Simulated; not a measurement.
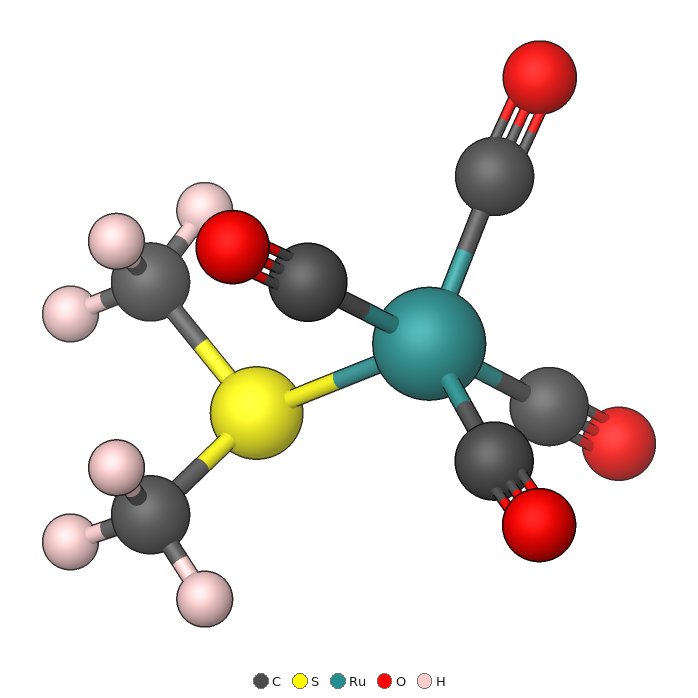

Rendered structure (ball-and-stick style). Double and triple bonds are drawn as two and three sticks.

The species is neutral and a spin singlet. Computed geometry: PBE0-D4/def2-TZVP optimisation. No frequency run is at hand to confirm it as a minimum.

What does the picture show?

The molecule is C6H6O4RuS. SMILES: `C[S+](C)[Ru-5]([C]#[O+])([C]#[O+])([C]#[O+])[C]#[O+]`. This geometry has Cs symmetry. Coordination: 2 C tetrahedral; 1 S trigonal pyramidal; 1 Ru trigonal bipyramidal; 4 C linear.

More results for the same structure follow; atom numbers are the same in all pictures, views and colours differ.

### Geometry

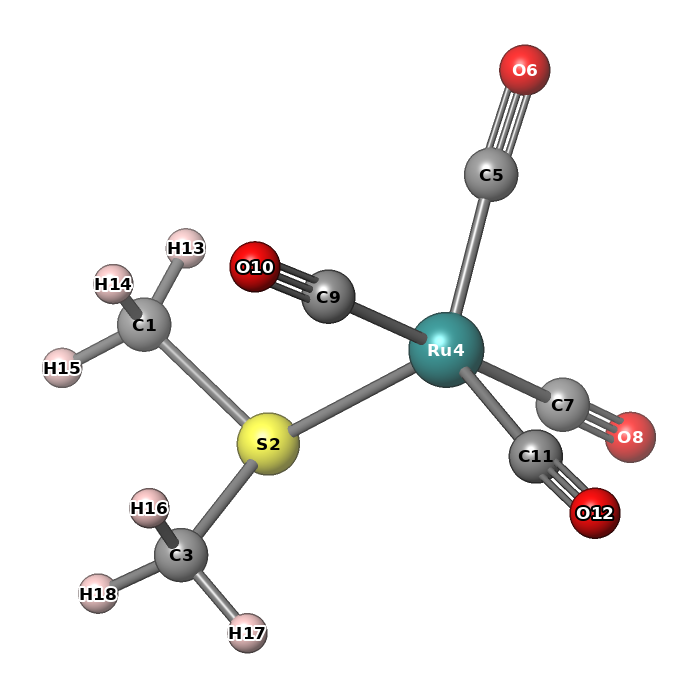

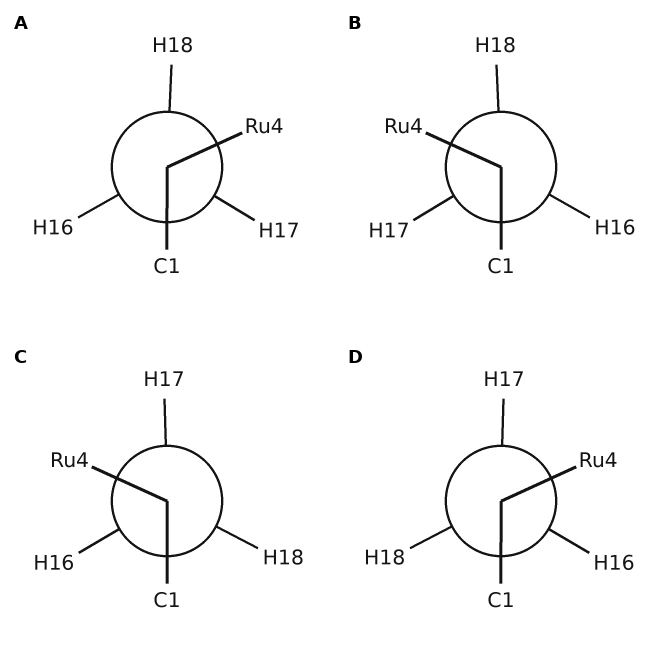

Atoms fade into the background with distance from the viewer. Bonds that would overlap in a projection are set slightly apart. No frequency run is at hand to confirm it as a minimum.

Which Newman projection shows the view along S2–C3, with S2 in front?

Answer. D. The torsion angle Ru4–S2–C3–H16 is 55°, synclinal (gauche).

### Dipole moment

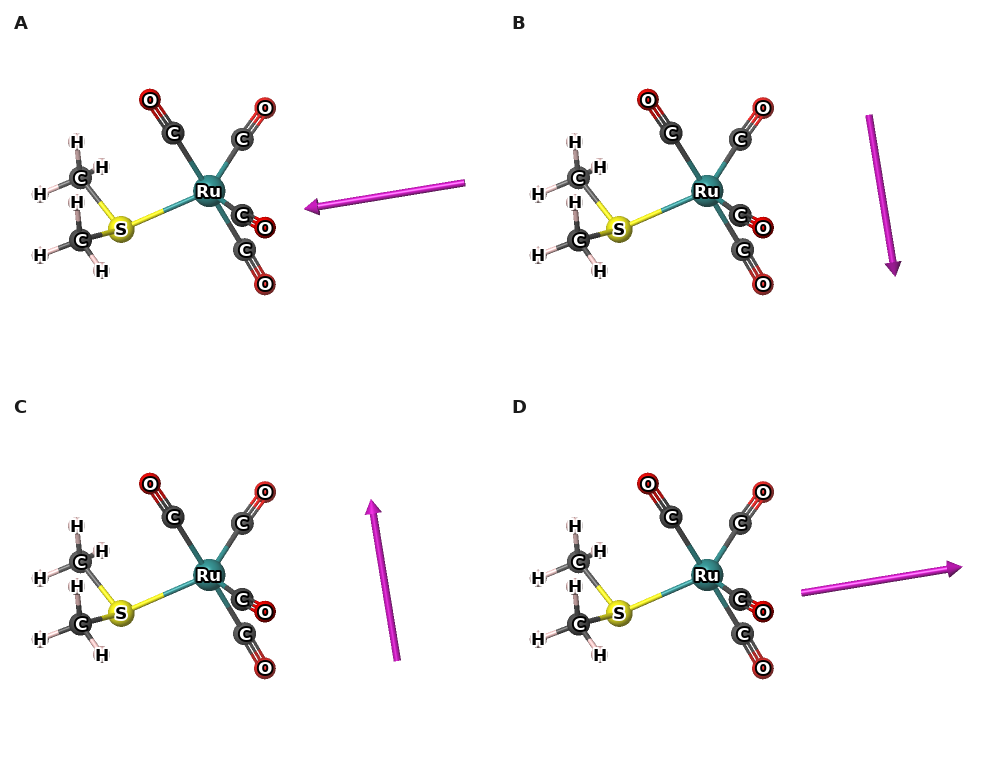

The same molecule four times, each with an arrow. No frequency run is at hand to confirm it as a minimum. Method: RKS ωB97M-V/def2-TZVPP, core potentials on Ru.

Which arrow points along the dipole moment, from the negative to the positive end?

Answer. A. The dipole moment is 4.95 D.

### Electronic properties

No frequency run is at hand to confirm it as a minimum. Method: RKS CAM-B3LYP-D4/def2-TZVPP, core potentials on Ru.

Give the HOMO energy (Kohn–Sham orbital) at this level.

Answer. −7.40 eV.

Give the dispersion correction at this level.

Answer. −60.3 kJ/mol.

Estimate the LUMO energy (Kohn–Sham orbital).

Answer. −0.18 eV.

### Charges

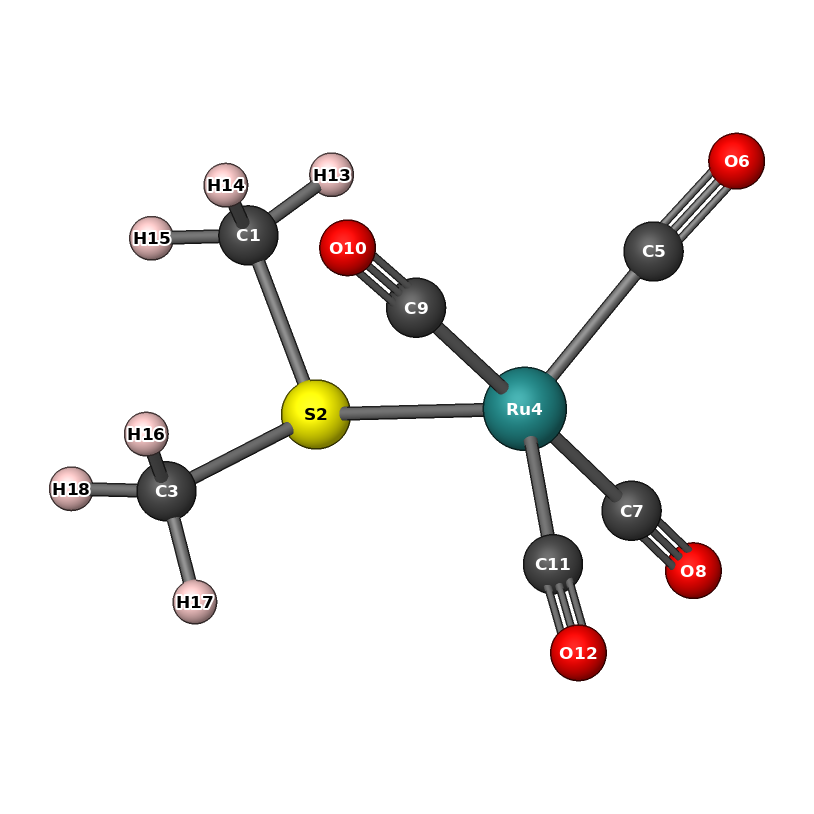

The questions are on Mulliken charges. No frequency run is at hand to confirm it as a minimum. Method: RKS B3LYP-D4/def2-TZVPP, core potentials on Ru.

Give the Mulliken charges atom by atom.

```
atom  value (e)
  C1      −0.26
  S2       0.03
  C3      −0.26
 Ru4       0.00
  C5      −0.01
  O6      −0.09
  C7       0.05
  O8      −0.05
  C9       0.02
 O10      −0.07
 C11      −0.01
 O12      −0.09
 H13       0.13
 H14       0.12
 H15       0.12
 H16       0.12
 H17       0.13
 H18       0.12
```

Mulliken values depend strongly on the basis set and can even reverse the polarity of a bond.

Wall time of the runs with 18 atoms in the input: CAM-B3LYP-D4/def2-TZVPP single point, 19 s; B3LYP-D4/def2-TZVPP single point, 20 s; wB97M-V/def2-TZVPP single point, 25 s; PBE0-D4/def2-TZVP relaxation, 73 s. They ran on one NVIDIA H100 GPU, with 4 threads (processor not recorded). The times give a sense of scale, and aren't a controlled comparison. Some GPUs were shared with other jobs. The program was a development build.
